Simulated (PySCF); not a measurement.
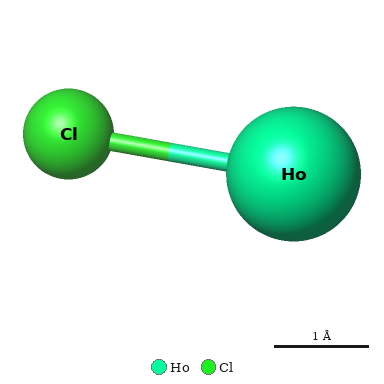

A diatomic species, drawn at its r2SCAN/x2c-SVPall (UKS) bond length. The species is neutral and a spin triplet. Singly occupied orbitals: π↑ σ↓ δ↑ φ↑. Program: PySCF 2.14.0; spin-free X2C-1e, Gaussian nucleus.

Give the equilibrium distance, the harmonic wavenumber and the dissociation energy to ground-configuration atoms with B2PLYP/x2c-SVPall (UKS); BLYP/x2c-SVPall (UKS); PBE/x2c-SVPall (UKS); PBE0/x2c-SVPall (UKS); r2SCAN/x2c-SVPall (UKS).

The species is HoCl.

| level | r_e (Å) | ω_e (cm⁻¹) | D_e (eV) |
| --- | --- | --- | --- |
| B2PLYP/x2c-SVPall (UKS) | 2.502 | 306 | 4.04 |
| BLYP/x2c-SVPall (UKS) | 2.505 | 296 | 4.07 |
| PBE/x2c-SVPall (UKS) | 2.484 | 301 | 4.36 |
| PBE0/x2c-SVPall (UKS) | 2.504 | 302 | 4.32 |
| r2SCAN/x2c-SVPall (UKS) | 2.488 | 305 | 4.79 |

The determinant isn't a pure spin state (⟨S²⟩ up to 3.01).
